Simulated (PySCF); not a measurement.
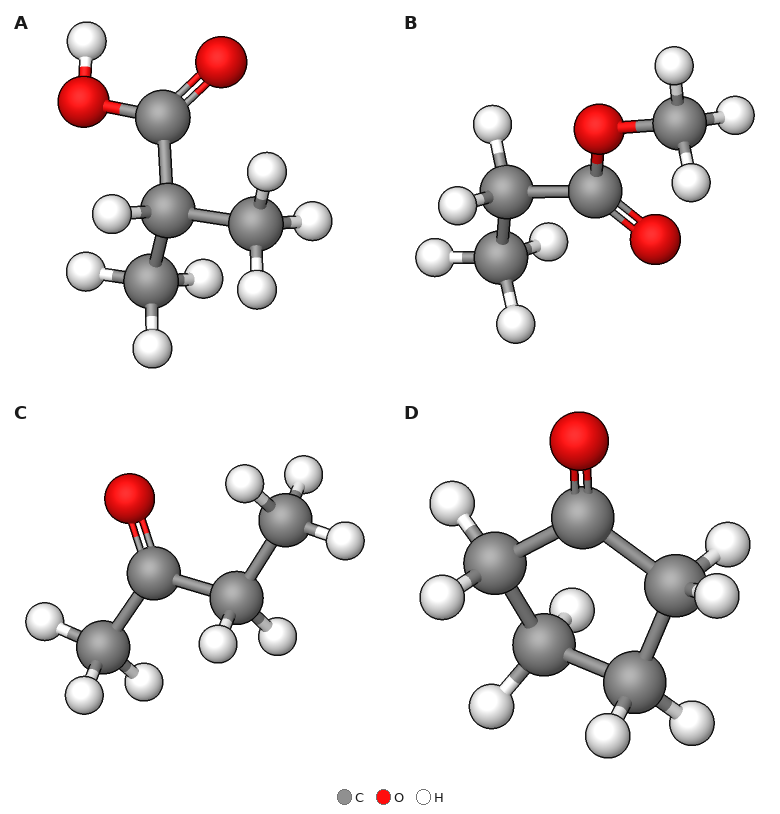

(Drawn from a calculation with PySCF.)

Which panel belongs to which SMILES?
(1) O=C1CCCC1
(2) CCC(=O)OC
(3) CC(C)C(=O)O
(4) CCC(C)=O

Answer. A is (3), B is (2), C is (4), D is (1).

Time and hardware: 4 timed runs behind this (inputs of 13 to 14 atoms) took 20 to 43 s of wall time each, on one thread (processor not recorded).
